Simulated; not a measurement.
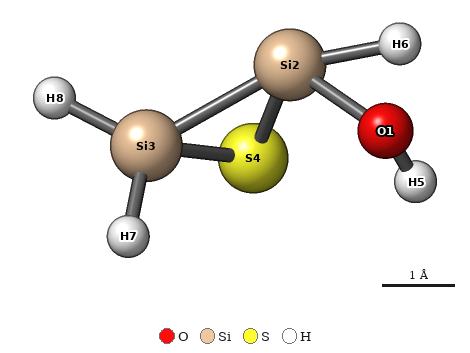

*The starting structure (ball-and-stick view, seen at a tilt; atoms are numbered from 1 in the order of the input).*

## Si₂H₄SO: molecular dynamics (part 1 of 3)

System: Si₂H₄SO.
Method: RKS PBE/def2-SVP.

It belongs to a series of runs on one base structure; here: dynamics from the highest image of the converged band. Figures and captions count atoms from 1; the log counts them from 0 in places.

### Input file
```yaml
crystal:
  periodic: [false, false, false]
  atoms:
    - { symbol: O, position_ang: [0.014018, 2.00108, -0.276606] }
    - { symbol: Si, position_ang: [-0.379957, 0.474416, 0.822744] }
    - { symbol: Si, position_ang: [0.679481, -1.444181, 0.123395] }
    - { symbol: S, position_ang: [-1.381566, -1.006481, -0.458929] }
    - { symbol: H, position_ang: [-0.539941, 1.981912, -1.091101] }
    - { symbol: H, position_ang: [-0.805578, 2.033298, 0.825059] }
    - { symbol: H, position_ang: [1.668117, -1.449335, -1.007255] }
    - { symbol: H, position_ang: [0.837626, -2.64781, 1.006893] }
basis:
  gaussian: { orbitals: def2-SVP }
hamiltonian:
  xc: pbe
md:
  timestep: 0.5
  n_steps: 200
  ensemble: nve
  temperature: 300.0
  initial_velocities: maxwell_boltzmann
  seed: 7728
```

Machine: 2 threads of Intel Xeon (Sapphire Rapids), 16 GiB of memory available, shared host.

Launch command:
```bash
dft run input.yaml --threads 2 --pin off --max-ram 3072MiB --backend cpu --events-out ev --progress --plain --runs-dir out
```

### The program's output
```
Engine: dft, x86_64-unknown-linux-gnu
Functional definition: PBE
  parameter kappa = 0.804
  parameter beta = 0.06672455060314922
  exchange = pbe_x(kappa = kappa, mu = beta*pi^2/3)
  correlation = pbe_c(beta = beta)
972 factors; their error is unknown
mean field evaluation 1: about -28671.3548 eV, gradient 5.4e1 eV
mean field evaluation 2: about -28604.4971 eV, gradient 1.6e2 eV
mean field evaluation 4: about -28675.5395 eV, gradient 2.1e1 eV
mean field evaluation 8: about -28677.0486 eV, gradient 2.4e-1 eV
mean field evaluation 16: about -28676.9670 eV, gradient 4.7e-4 eV
mean field -28676.96702795 eV, -1053.8591003309 hartree, gradient 2.0e-5 eV, S^2 0.000000; 0 other end points of the search recorded, 0 dependent functions left out
the calculation of the forces begins
reference -28676.96706078 eV, -1053.8591015371 hartree; 28, 28 occupied and 60, 60 virtual orbitals, 972 factors
md step     0: t =     0.00 fs  T =   300.0 K  F+E_penalty+E_count = -28676.96702795 eV  E_kin = 0.232668 eV  conserved = -28676.73435995 eV  (28 SCF iters)
these checks for a lower state are left out or cut short: starts, cluster_reference, orbital_swaps, neighbouring_geometries, increment
972 factors; their error is unknown
mean field -28676.96403216 eV, -1053.8589902376 hartree, gradient 1.4e-5 eV, S^2 0.000000; 0 other end points of the search recorded, 0 dependent functions left out
the calculation of the forces begins
reference -28676.96406490 eV, -1053.8589914407 hartree; 28, 28 occupied and 60, 60 virtual orbitals, 972 factors
md step     1: t =     0.50 fs  T =   296.2 K  F+E_penalty+E_count = -28676.96403216 eV  E_kin = 0.229729 eV  conserved = -28676.73430268 eV  (31 SCF iters)
[... from here on the SCF iterations and repeated set-up lines of each step are left out, up to the last step ...]
md step     2: t =     1.00 fs  T =   286.2 K  F+E_penalty+E_count = -28676.95613178 eV  E_kin = 0.221993 eV  conserved = -28676.73413899 eV  (31 SCF iters)
md step     3: t =     1.50 fs  T =   273.3 K  F+E_penalty+E_count = -28676.94586929 eV  E_kin = 0.211931 eV  conserved = -28676.73393825 eV  (31 SCF iters)
md step     4: t =     2.00 fs  T =   261.1 K  F+E_penalty+E_count = -28676.93632798 eV  E_kin = 0.202528 eV  conserved = -28676.73380045 eV  (30 SCF iters)
md step     5: t =     2.50 fs  T =   252.5 K  F+E_penalty+E_count = -28676.92962338 eV  E_kin = 0.195830 eV  conserved = -28676.73379308 eV  (31 SCF iters)
md step     6: t =     3.00 fs  T =   247.6 K  F+E_penalty+E_count = -28676.92589655 eV  E_kin = 0.191993 eV  conserved = -28676.73390312 eV  (31 SCF iters)
md step     7: t =     3.50 fs  T =   244.3 K  F+E_penalty+E_count = -28676.92350025 eV  E_kin = 0.189450 eV  conserved = -28676.73405003 eV  (31 SCF iters)
md step     8: t =     4.00 fs  T =   239.9 K  F+E_penalty+E_count = -28676.92019428 eV  E_kin = 0.186047 eV  conserved = -28676.73414678 eV  (30 SCF iters)
md step     9: t =     4.50 fs  T =   232.5 K  F+E_penalty+E_count = -28676.91447382 eV  E_kin = 0.180324 eV  conserved = -28676.73414958 eV  (31 SCF iters)
md step    10: t =     5.00 fs  T =   222.0 K  F+E_penalty+E_count = -28676.90625509 eV  E_kin = 0.172184 eV  conserved = -28676.73407117 eV  (31 SCF iters)
md step    11: t =     5.50 fs  T =   209.9 K  F+E_penalty+E_count = -28676.89672241 eV  E_kin = 0.162766 eV  conserved = -28676.73395626 eV  (31 SCF iters)
md step    12: t =     6.00 fs  T =   198.3 K  F+E_penalty+E_count = -28676.88765438 eV  E_kin = 0.153799 eV  conserved = -28676.73385489 eV  (31 SCF iters)
md step    13: t =     6.50 fs  T =   189.3 K  F+E_penalty+E_count = -28676.88064501 eV  E_kin = 0.146842 eV  conserved = -28676.73380314 eV  (31 SCF iters)
md step    14: t =     7.00 fs  T =   184.0 K  F+E_penalty+E_count = -28676.87651289 eV  E_kin = 0.142694 eV  conserved = -28676.73381871 eV  (32 SCF iters)
md step    15: t =     7.50 fs  T =   181.9 K  F+E_penalty+E_count = -28676.87500982 eV  E_kin = 0.141110 eV  conserved = -28676.73390014 eV  (31 SCF iters)
md step    16: t =     8.00 fs  T =   181.6 K  F+E_penalty+E_count = -28676.87485160 eV  E_kin = 0.140827 eV  conserved = -28676.73402449 eV  (31 SCF iters)
md step    17: t =     8.50 fs  T =   180.4 K  F+E_penalty+E_count = -28676.87407578 eV  E_kin = 0.139922 eV  conserved = -28676.73415407 eV  (32 SCF iters)
md step    18: t =     9.00 fs  T =   175.9 K  F+E_penalty+E_count = -28676.87067743 eV  E_kin = 0.136441 eV  conserved = -28676.73423648 eV  (30 SCF iters)
md step    19: t =     9.50 fs  T =   166.6 K  F+E_penalty+E_count = -28676.86343141 eV  E_kin = 0.129208 eV  conserved = -28676.73422375 eV  (32 SCF iters)
md step    20: t =    10.00 fs  T =   152.8 K  F+E_penalty+E_count = -28676.85261895 eV  E_kin = 0.118520 eV  conserved = -28676.73409915 eV  (31 SCF iters)
md step    21: t =    10.50 fs  T =   137.1 K  F+E_penalty+E_count = -28676.84024486 eV  E_kin = 0.106343 eV  conserved = -28676.73390184 eV  (32 SCF iters)
md step    22: t =    11.00 fs  T =   123.4 K  F+E_penalty+E_count = -28676.82939828 eV  E_kin = 0.095677 eV  conserved = -28676.73372154 eV  (31 SCF iters)
md step    23: t =    11.50 fs  T =   115.0 K  F+E_penalty+E_count = -28676.82286725 eV  E_kin = 0.089216 eV  conserved = -28676.73365130 eV  (32 SCF iters)
md step    24: t =    12.00 fs  T =   113.5 K  F+E_penalty+E_count = -28676.82173925 eV  E_kin = 0.088016 eV  conserved = -28676.73372294 eV  (31 SCF iters)
md step    25: t =    12.50 fs  T =   117.4 K  F+E_penalty+E_count = -28676.82492426 eV  E_kin = 0.091040 eV  conserved = -28676.73388383 eV  (31 SCF iters)
md step    26: t =    13.00 fs  T =   123.7 K  F+E_penalty+E_count = -28676.82993753 eV  E_kin = 0.095901 eV  conserved = -28676.73403690 eV  (31 SCF iters)
md step    27: t =    13.50 fs  T =   129.3 K  F+E_penalty+E_count = -28676.83436540 eV  E_kin = 0.100260 eV  conserved = -28676.73410529 eV  (31 SCF iters)
md step    28: t =    14.00 fs  T =   132.8 K  F+E_penalty+E_count = -28676.83706117 eV  E_kin = 0.102993 eV  conserved = -28676.73406853 eV  (31 SCF iters)
md step    29: t =    14.50 fs  T =   134.8 K  F+E_penalty+E_count = -28676.83850506 eV  E_kin = 0.104549 eV  conserved = -28676.73395576 eV  (31 SCF iters)
md step    30: t =    15.00 fs  T =   137.4 K  F+E_penalty+E_count = -28676.84038981 eV  E_kin = 0.106572 eV  conserved = -28676.73381784 eV  (32 SCF iters)
md step    31: t =    15.50 fs  T =   143.3 K  F+E_penalty+E_count = -28676.84483735 eV  E_kin = 0.111133 eV  conserved = -28676.73370391 eV  (31 SCF iters)
md step    32: t =    16.00 fs  T =   154.7 K  F+E_penalty+E_count = -28676.85362957 eV  E_kin = 0.119984 eV  conserved = -28676.73364562 eV  (32 SCF iters)
md step    33: t =    16.50 fs  T =   172.8 K  F+E_penalty+E_count = -28676.86768347 eV  E_kin = 0.134028 eV  conserved = -28676.73365556 eV  (31 SCF iters)
md step    34: t =    17.00 fs  T =   197.4 K  F+E_penalty+E_count = -28676.88684350 eV  E_kin = 0.153118 eV  conserved = -28676.73372597 eV  (31 SCF iters)
md step    35: t =    17.50 fs  T =   227.2 K  F+E_penalty+E_count = -28676.91001341 eV  E_kin = 0.176185 eV  conserved = -28676.73382816 eV  (31 SCF iters)
md step    36: t =    18.00 fs  T =   260.1 K  F+E_penalty+E_count = -28676.93562694 eV  E_kin = 0.201712 eV  conserved = -28676.73391505 eV  (31 SCF iters)
md step    37: t =    18.50 fs  T =   294.6 K  F+E_penalty+E_count = -28676.96240563 eV  E_kin = 0.228475 eV  conserved = -28676.73393055 eV  (31 SCF iters)
md step    38: t =    19.00 fs  T =   330.6 K  F+E_penalty+E_count = -28676.99022782 eV  E_kin = 0.256395 eV  conserved = -28676.73383320 eV  (30 SCF iters)
md step    39: t =    19.50 fs  T =   370.2 K  F+E_penalty+E_count = -28677.02073860 eV  E_kin = 0.287111 eV  conserved = -28676.73362727 eV  (31 SCF iters)
md step    40: t =    20.00 fs  T =   417.6 K  F+E_penalty+E_count = -28677.05724086 eV  E_kin = 0.323860 eV  conserved = -28676.73338053 eV  (30 SCF iters)
md step    41: t =    20.50 fs  T =   477.7 K  F+E_penalty+E_count = -28677.10364446 eV  E_kin = 0.370449 eV  conserved = -28676.73319585 eV  (30 SCF iters)
md step    42: t =    21.00 fs  T =   554.1 K  F+E_penalty+E_count = -28677.16289210 eV  E_kin = 0.429740 eV  conserved = -28676.73315196 eV  (29 SCF iters)
md step    43: t =    21.50 fs  T =   648.0 K  F+E_penalty+E_count = -28677.23580245 eV  E_kin = 0.502557 eV  conserved = -28676.73324562 eV  (29 SCF iters)
md step    44: t =    22.00 fs  T =   757.8 K  F+E_penalty+E_count = -28677.32112853 eV  E_kin = 0.587728 eV  conserved = -28676.73340060 eV  (29 SCF iters)
md step    45: t =    22.50 fs  T =   880.9 K  F+E_penalty+E_count = -28677.41670806 eV  E_kin = 0.683175 eV  conserved = -28676.73353264 eV  (30 SCF iters)
md step    46: t =    23.00 fs  T =  1015.0 K  F+E_penalty+E_count = -28677.52078366 eV  E_kin = 0.787178 eV  conserved = -28676.73360557 eV  (29 SCF iters)
md step    47: t =    23.50 fs  T =  1159.1 K  F+E_penalty+E_count = -28677.63261635 eV  E_kin = 0.898971 eV  conserved = -28676.73364559 eV  (29 SCF iters)
md step    48: t =    24.00 fs  T =  1313.2 K  F+E_penalty+E_count = -28677.75215392 eV  E_kin = 1.018437 eV  conserved = -28676.73371717 eV  (29 SCF iters)
md step    49: t =    24.50 fs  T =  1476.6 K  F+E_penalty+E_count = -28677.87910416 eV  E_kin = 1.145219 eV  conserved = -28676.73388501 eV  (29 SCF iters)
md step    50: t =    25.00 fs  T =  1647.5 K  F+E_penalty+E_count = -28678.01195199 eV  E_kin = 1.277766 eV  conserved = -28676.73418646 eV  (30 SCF iters)
md step    51: t =    25.50 fs  T =  1821.6 K  F+E_penalty+E_count = -28678.14734641 eV  E_kin = 1.412731 eV  conserved = -28676.73461569 eV  (28 SCF iters)
md step    52: t =    26.00 fs  T =  1992.1 K  F+E_penalty+E_count = -28678.28009389 eV  E_kin = 1.544969 eV  conserved = -28676.73512502 eV  (28 SCF iters)
md step    53: t =    26.50 fs  T =  2150.9 K  F+E_penalty+E_count = -28678.40377799 eV  E_kin = 1.668144 eV  conserved = -28676.73563377 eV  (29 SCF iters)
md step    54: t =    27.00 fs  T =  2289.7 K  F+E_penalty+E_count = -28678.51187978 eV  E_kin = 1.775831 eV  conserved = -28676.73604895 eV  (29 SCF iters)
md step    55: t =    27.50 fs  T =  2401.9 K  F+E_penalty+E_count = -28678.59913925 eV  E_kin = 1.862854 eV  conserved = -28676.73628511 eV  (29 SCF iters)
md step    56: t =    28.00 fs  T =  2484.0 K  F+E_penalty+E_count = -28678.66282441 eV  E_kin = 1.926528 eV  conserved = -28676.73629606 eV  (29 SCF iters)
md step    57: t =    28.50 fs  T =  2536.6 K  F+E_penalty+E_count = -28678.70342745 eV  E_kin = 1.967323 eV  conserved = -28676.73610437 eV  (29 SCF iters)
md step    58: t =    29.00 fs  T =  2563.9 K  F+E_penalty+E_count = -28678.72430967 eV  E_kin = 1.988497 eV  conserved = -28676.73581303 eV  (29 SCF iters)
md step    59: t =    29.50 fs  T =  2571.8 K  F+E_penalty+E_count = -28678.73015216 eV  E_kin = 1.994587 eV  conserved = -28676.73556481 eV  (29 SCF iters)
md step    60: t =    30.00 fs  T =  2565.1 K  F+E_penalty+E_count = -28678.72484867 eV  E_kin = 1.989391 eV  conserved = -28676.73545780 eV  (29 SCF iters)
md step    61: t =    30.50 fs  T =  2546.0 K  F+E_penalty+E_count = -28678.71009254 eV  E_kin = 1.974613 eV  conserved = -28676.73547997 eV  (29 SCF iters)
md step    62: t =    31.00 fs  T =  2514.4 K  F+E_penalty+E_count = -28678.68556853 eV  E_kin = 1.950036 eV  conserved = -28676.73553265 eV  (29 SCF iters)
md step    63: t =    31.50 fs  T =  2469.1 K  F+E_penalty+E_count = -28678.65044280 eV  E_kin = 1.914931 eV  conserved = -28676.73551204 eV  (29 SCF iters)
md step    64: t =    32.00 fs  T =  2410.6 K  F+E_penalty+E_count = -28678.60495796 eV  E_kin = 1.869582 eV  conserved = -28676.73537621 eV  (29 SCF iters)
md step    65: t =    32.50 fs  T =  2341.5 K  F+E_penalty+E_count = -28678.55112409 eV  E_kin = 1.815973 eV  conserved = -28676.73515155 eV  (29 SCF iters)
md step    66: t =    33.00 fs  T =  2266.0 K  F+E_penalty+E_count = -28678.49234651 eV  E_kin = 1.757443 eV  conserved = -28676.73490357 eV  (29 SCF iters)
md step    67: t =    33.50 fs  T =  2189.1 K  F+E_penalty+E_count = -28678.43243893 eV  E_kin = 1.697741 eV  conserved = -28676.73469840 eV  (29 SCF iters)
md step    68: t =    34.00 fs  T =  2114.6 K  F+E_penalty+E_count = -28678.37458493 eV  E_kin = 1.640004 eV  conserved = -28676.73458136 eV  (29 SCF iters)
md step    69: t =    34.50 fs  T =  2045.0 K  F+E_penalty+E_count = -28678.32060238 eV  E_kin = 1.586032 eV  conserved = -28676.73457066 eV  (29 SCF iters)
md step    70: t =    35.00 fs  T =  1980.5 K  F+E_penalty+E_count = -28678.27064999 eV  E_kin = 1.535995 eV  conserved = -28676.73465462 eV  (29 SCF iters)
md step    71: t =    35.50 fs  T =  1919.4 K  F+E_penalty+E_count = -28678.22341648 eV  E_kin = 1.488624 eV  conserved = -28676.73479265 eV  (29 SCF iters)
md step    72: t =    36.00 fs  T =  1859.1 K  F+E_penalty+E_count = -28678.17677941 eV  E_kin = 1.441859 eV  conserved = -28676.73492021 eV  (29 SCF iters)
md step    73: t =    36.50 fs  T =  1797.2 K  F+E_penalty+E_count = -28678.12883762 eV  E_kin = 1.393872 eV  conserved = -28676.73496537 eV  (29 SCF iters)
md step    74: t =    37.00 fs  T =  1733.1 K  F+E_penalty+E_count = -28678.07902148 eV  E_kin = 1.344137 eV  conserved = -28676.73488408 eV  (29 SCF iters)
md step    75: t =    37.50 fs  T =  1668.5 K  F+E_penalty+E_count = -28678.02872161 eV  E_kin = 1.294018 eV  conserved = -28676.73470411 eV  (29 SCF iters)
md step    76: t =    38.00 fs  T =  1606.9 K  F+E_penalty+E_count = -28677.98081172 eV  E_kin = 1.246275 eV  conserved = -28676.73453681 eV  (29 SCF iters)
md step    77: t =    38.50 fs  T =  1551.7 K  F+E_penalty+E_count = -28677.93794284 eV  E_kin = 1.203420 eV  conserved = -28676.73452318 eV  (29 SCF iters)
md step    78: t =    39.00 fs  T =  1503.0 K  F+E_penalty+E_count = -28677.90044478 eV  E_kin = 1.165704 eV  conserved = -28676.73474030 eV  (29 SCF iters)
md step    79: t =    39.50 fs  T =  1457.1 K  F+E_penalty+E_count = -28677.86521480 eV  E_kin = 1.130070 eV  conserved = -28676.73514507 eV  (29 SCF iters)
md step    80: t =    40.00 fs  T =  1406.4 K  F+E_penalty+E_count = -28677.82636815 eV  E_kin = 1.090749 eV  conserved = -28676.73561866 eV  (29 SCF iters)
md step    81: t =    40.50 fs  T =  1342.3 K  F+E_penalty+E_count = -28677.77708340 eV  E_kin = 1.041039 eV  conserved = -28676.73604449 eV  (29 SCF iters)
md step    82: t =    41.00 fs  T =  1257.4 K  F+E_penalty+E_count = -28677.71149236 eV  E_kin = 0.975151 eV  conserved = -28676.73634159 eV  (29 SCF iters)
md step    83: t =    41.50 fs  T =  1147.1 K  F+E_penalty+E_count = -28677.62606464 eV  E_kin = 0.889628 eV  conserved = -28676.73643624 eV  (29 SCF iters)
md step    84: t =    42.00 fs  T =  1011.7 K  F+E_penalty+E_count = -28677.52083028 eV  E_kin = 0.784607 eV  conserved = -28676.73622360 eV  (29 SCF iters)
md step    85: t =    42.50 fs  T =   857.9 K  F+E_penalty+E_count = -28677.40095119 eV  E_kin = 0.665376 eV  conserved = -28676.73557544 eV  (29 SCF iters)
md step    86: t =    43.00 fs  T =   701.4 K  F+E_penalty+E_count = -28677.27840813 eV  E_kin = 0.543962 eV  conserved = -28676.73444580 eV  (29 SCF iters)
md step    87: t =    43.50 fs  T =   566.4 K  F+E_penalty+E_count = -28677.17228010 eV  E_kin = 0.439263 eV  conserved = -28676.73301727 eV  (30 SCF iters)
md step    88: t =    44.00 fs  T =   482.0 K  F+E_penalty+E_count = -28677.10559112 eV  E_kin = 0.373841 eV  conserved = -28676.73174966 eV  (30 SCF iters)
md step    89: t =    44.50 fs  T =   473.2 K  F+E_penalty+E_count = -28677.09819772 eV  E_kin = 0.366993 eV  conserved = -28676.73120500 eV  (30 SCF iters)
md step    90: t =    45.00 fs  T =   550.3 K  F+E_penalty+E_count = -28677.15845459 eV  E_kin = 0.426768 eV  conserved = -28676.73168659 eV  (30 SCF iters)
md step    91: t =    45.50 fs  T =   703.8 K  F+E_penalty+E_count = -28677.27883250 eV  E_kin = 0.545832 eV  conserved = -28676.73300040 eV  (29 SCF iters)
md step    92: t =    46.00 fs  T =   908.1 K  F+E_penalty+E_count = -28677.43884473 eV  E_kin = 0.704264 eV  conserved = -28676.73458098 eV  (29 SCF iters)
md step    93: t =    46.50 fs  T =  1131.5 K  F+E_penalty+E_count = -28677.61341273 eV  E_kin = 0.877533 eV  conserved = -28676.73587930 eV  (29 SCF iters)
md step    94: t =    47.00 fs  T =  1346.8 K  F+E_penalty+E_count = -28677.78115645 eV  E_kin = 1.044507 eV  conserved = -28676.73664904 eV  (29 SCF iters)
md step    95: t =    47.50 fs  T =  1536.2 K  F+E_penalty+E_count = -28677.92838359 eV  E_kin = 1.191432 eV  conserved = -28676.73695142 eV  (29 SCF iters)
md step    96: t =    48.00 fs  T =  1691.1 K  F+E_penalty+E_count = -28678.04855143 eV  E_kin = 1.311581 eV  conserved = -28676.73697011 eV  (29 SCF iters)
md step    97: t =    48.50 fs  T =  1808.9 K  F+E_penalty+E_count = -28678.13976164 eV  E_kin = 1.402920 eV  conserved = -28676.73684187 eV  (29 SCF iters)
md step    98: t =    49.00 fs  T =  1890.4 K  F+E_penalty+E_count = -28678.20273160 eV  E_kin = 1.466109 eV  conserved = -28676.73662212 eV  (29 SCF iters)
md step    99: t =    49.50 fs  T =  1938.7 K  F+E_penalty+E_count = -28678.23990883 eV  E_kin = 1.503584 eV  conserved = -28676.73632473 eV  (28 SCF iters)
md step   100: t =    50.00 fs  T =  1958.9 K  F+E_penalty+E_count = -28678.25519625 eV  E_kin = 1.519229 eV  conserved = -28676.73596759 eV  (29 SCF iters)
md step   101: t =    50.50 fs  T =  1957.3 K  F+E_penalty+E_count = -28678.25362173 eV  E_kin = 1.518033 eV  conserved = -28676.73558860 eV  (29 SCF iters)
md step   102: t =    51.00 fs  T =  1941.2 K  F+E_penalty+E_count = -28678.24071750 eV  E_kin = 1.505483 eV  conserved = -28676.73523466 eV  (29 SCF iters)
md step   103: t =    51.50 fs  T =  1917.1 K  F+E_penalty+E_count = -28678.22176761 eV  E_kin = 1.486824 eV  conserved = -28676.73494352 eV  (29 SCF iters)
md step   104: t =    52.00 fs  T =  1890.8 K  F+E_penalty+E_count = -28678.20116971 eV  E_kin = 1.466431 eV  conserved = -28676.73473828 eV  (29 SCF iters)
md step   105: t =    52.50 fs  T =  1866.3 K  F+E_penalty+E_count = -28678.18203561 eV  E_kin = 1.447411 eV  conserved = -28676.73462493 eV  (30 SCF iters)
md step   106: t =    53.00 fs  T =  1845.7 K  F+E_penalty+E_count = -28678.16607150 eV  E_kin = 1.431479 eV  conserved = -28676.73459255 eV  (30 SCF iters)
md step   107: t =    53.50 fs  T =  1829.8 K  F+E_penalty+E_count = -28678.15374391 eV  E_kin = 1.419128 eV  conserved = -28676.73461594 eV  (30 SCF iters)
```

The PBE/def2-SVP dynamics run behind this (8 atoms in its input) needed 3.1 min (wall time) on 2 threads of Intel Xeon Platinum 8488C (Sapphire Rapids). The machine was shared, and the program was a development build.
